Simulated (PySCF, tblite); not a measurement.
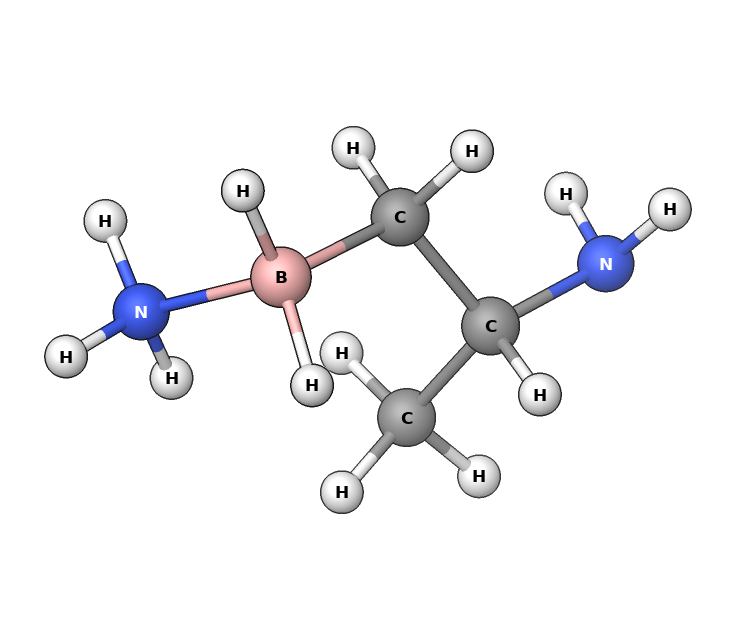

The geometry was computed by an optimisation with GFN2-xTB. A GFN2-xTB frequency run at this geometry shows a minimum.

**Which formula does it have?**

C₃H₁₃BN₂, 19 atoms: 3 carbon, 13 hydrogen, 1 boron and 2 nitrogen.

**Does it have rings?**

It has no ring.

**Write the SMILES.**

C[C@@H](N)C[BH2-][NH3+]

**Which point group does it belong to?**

C1.

**Count the bonded pairs by element.**

6 C–H, 5 N–H, 2 C–C, 2 B–H, 1 C–N, 1 C–B, 1 B–N.

More results for the same structure follow; atom numbers are the same in all pictures, views and colours differ.

**NMR shielding**

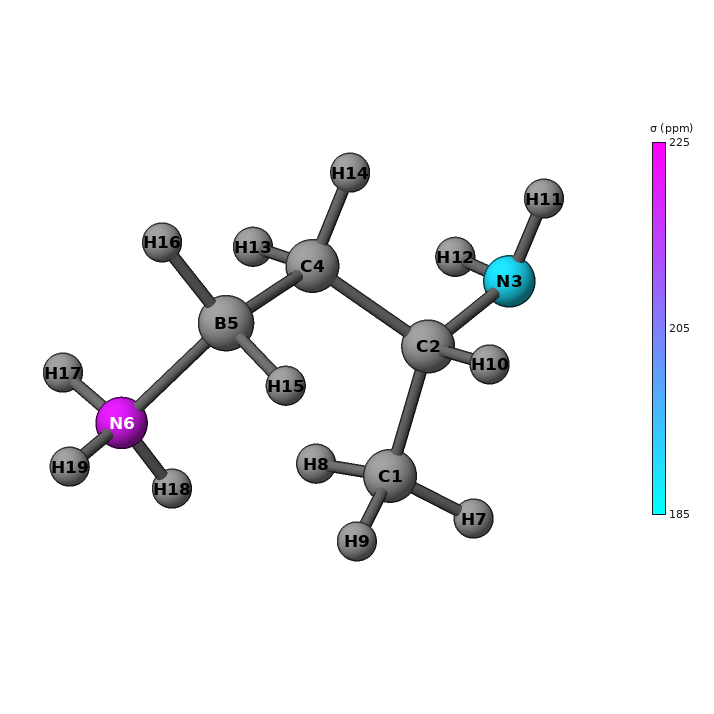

Atoms are coloured by their isotropic NMR shieldings (N only, the others grey). A GFN2-xTB frequency run at this geometry shows a minimum. Method: GIAO PBE0/pcSseg-1 NMR shielding, non-relativistic, gas phase (PySCF 2.14.0).

List the isotropic NMR shieldings of the N atoms.

| atom | σ (ppm) |
| --- | --- |
| N3 | 189.6 |
| N6 | 220.5 |

**Dipole moment**

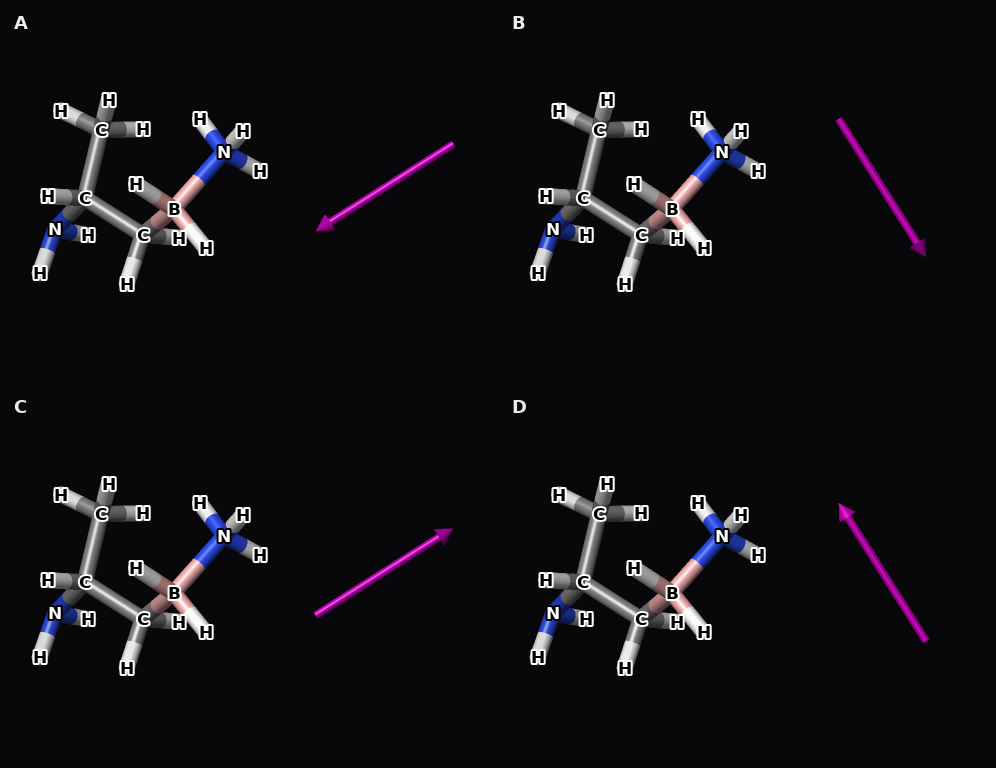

The same molecule four times, each with an arrow. A GFN2-xTB frequency run at this geometry shows a minimum. Method: CAM-B3LYP/def2-SVPD, gas phase (PySCF 2.14.0).

**Which arrow points along the dipole moment, from the negative to the positive end?**

C. The dipole moment is 4.84 D.

**Excitation**

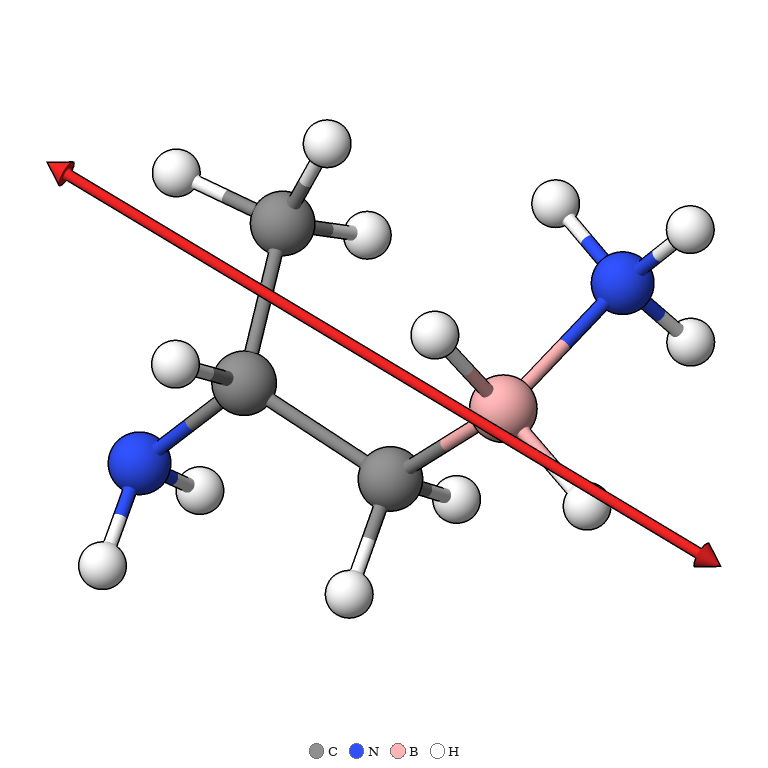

The double arrow shows the direction of the transition dipole to excited singlet state 2 (its length means nothing). A GFN2-xTB frequency run at this geometry shows a minimum. Method: TDDFT CAM-B3LYP/def2-SVPD, vertical, gas phase, core orbitals frozen in the response (PySCF 2.14.0).

**Give its energy, strength and character.**

6.33 eV (196 nm), oscillator strength 0.028, of mixed character, with the largest part HOMO → LUMO+1 (weight 0.29); transition dipole 1.09 D.

The geometry is semi-empirical. Around B such bond lengths and angles can be off by a tenth of an ångström or more and by several degrees, and values that hang on the shape move with them.

Wall times with 19 atoms in the input: PBE0/pcSseg-1 NMR shielding in PySCF, 23 s; TDDFT CAM-B3LYP/def2-SVPD in PySCF, 55 s. They ran on one thread of Arm Neoverse V1. Each time covers all that its run computed. The hosts were shared with other jobs, which can slow a run.
